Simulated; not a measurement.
# Soft modes of YN

YN, cubic, space group Pm3̄m (No. 221), a = 2.932 Å. Frequencies computed with LDA from force constants that density-functional perturbation theory gave on 4 × 4 × 4 wavevectors, at the computed lattice constants.

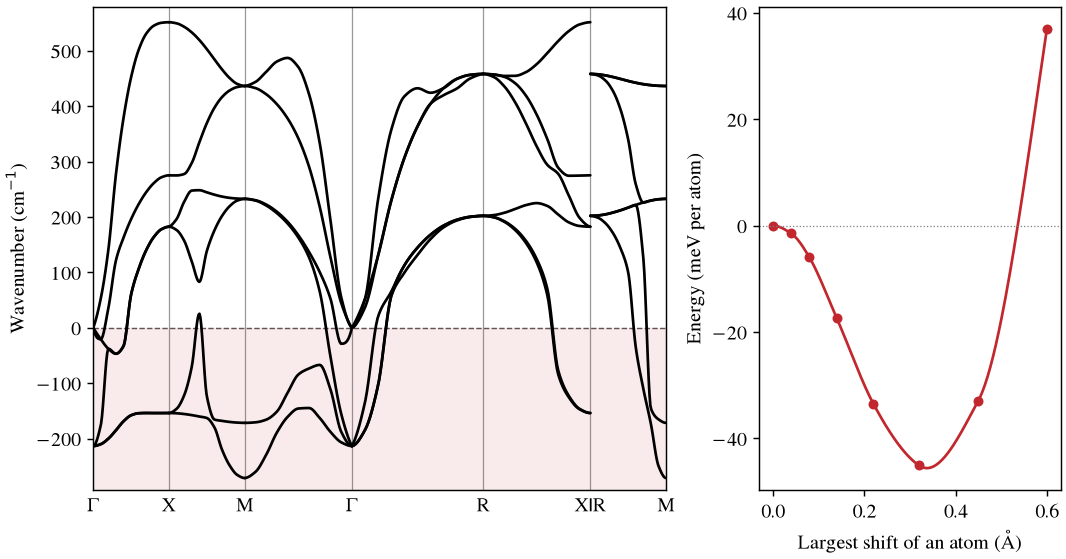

What lies below zero in the plot are imaginary frequencies. Five branches dip below zero; the softest mode has 271i cm⁻¹, at M. In the harmonic approximation the energy therefore falls when the atoms are displaced along that mode, so this structure of YN isn't a minimum of the energy with LDA. In it N has 100 % of the kinetic energy. The right-hand panel shows the energy as the atoms are moved along this pattern in the fixed cell: it falls to −45.1 meV per atom at a shift of about 0.32 Å and then rises again, one side of a double well. Interpolated over the whole Brillouin zone, roughly 20 % of the modes are imaginary. Whether the structure survives at higher temperature isn't settled by this: that takes anharmonic calculations.

The structure was drawn up for calculations; no measured crystal of this kind stands behind it.

Measured cost: 1.7 min on 4 threads of Intel Xeon Platinum 8259CL at 2.50GHz (Skylake/Cascade Lake), shared host (DFPT phonons, LDA, YN, 2 atoms, k-mesh 12×12×12, cutoff 420 eV, q-mesh 4×4×4).
